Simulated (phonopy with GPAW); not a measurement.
# Atomic motion in the optical modes of PbO₂

A single layer of PbO₂ with a hexagonal cell, 2.2 Å from its lowest to its highest nuclei. Drawn are two of the zone-centre modes. The arrows give direction and relative size of each atom's displacement. Modes computed with LDA in GPAW and phonopy by finite displacements in a 1 × 1 × 1 supercell.

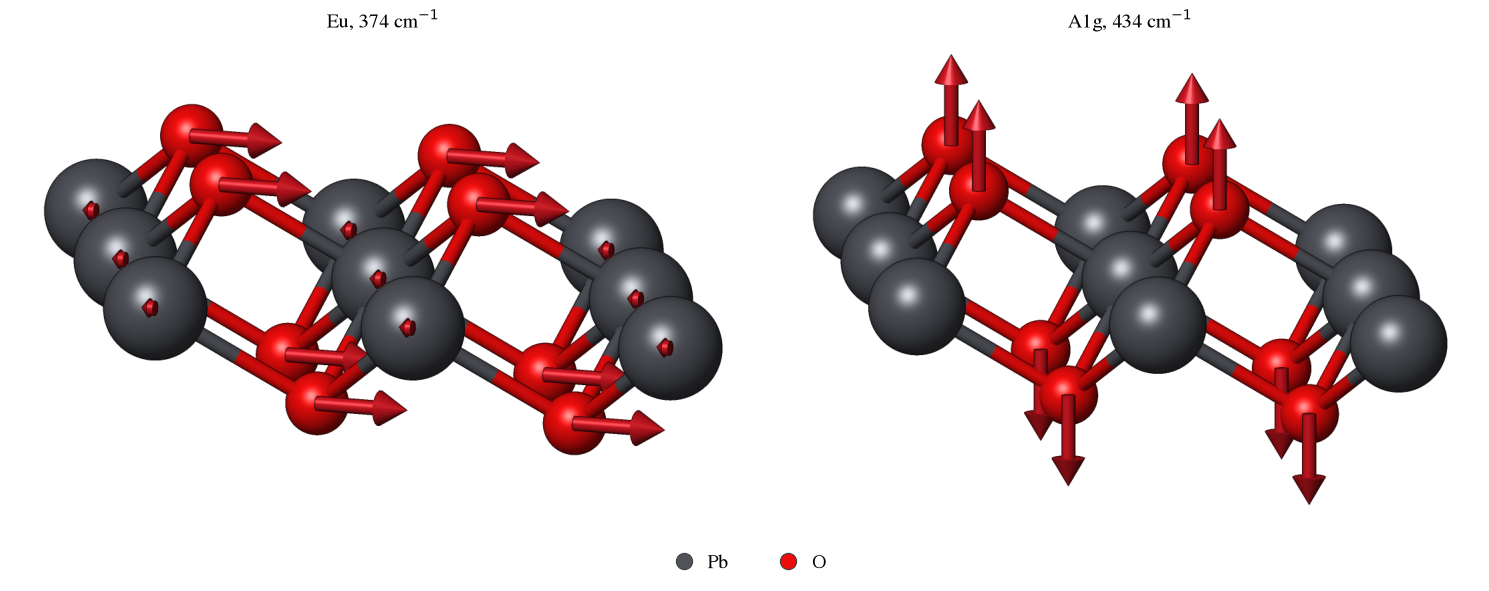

The Eu mode at 374 cm⁻¹ is twofold, so the motion can also point elsewhere; in it O has 87 % of the kinetic energy. The A1g mode at 434 cm⁻¹: the Pb atom stays at rest and the O atoms move.

Measured cost: 91 s on 2 MPI ranks of Arm Neoverse V2, shared host (GPAW, forces on displaced supercells, LDA, PbO2, 3 atoms, k-mesh 9×9×1, supercell 1×1×1).
